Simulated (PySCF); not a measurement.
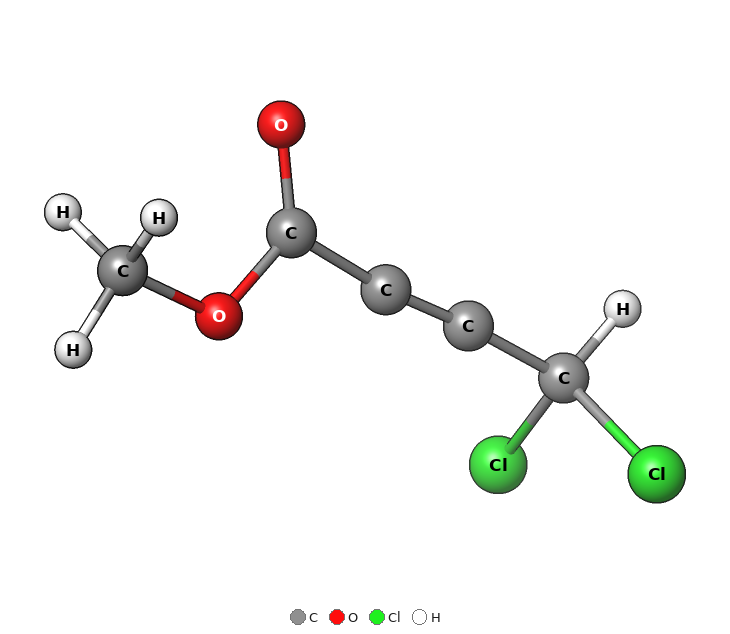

The computed structure is the end point of a GFN2-xTB optimisation. No frequency run is at hand to confirm it as a minimum. Properties computed with B3LYP/pcJ-1, gas phase (PySCF 2.14.0).

Predict the main results.

The species is C₅H₄Cl₂O₂ (`COC(=O)C#CC(Cl)Cl`).
- dipole moment: 1.27 D

Timing: the B3LYP/pcJ-1 indirect spin-spin coupling run behind this (13 atoms in its input) took 75 s (wall time) on one thread (processor not recorded).
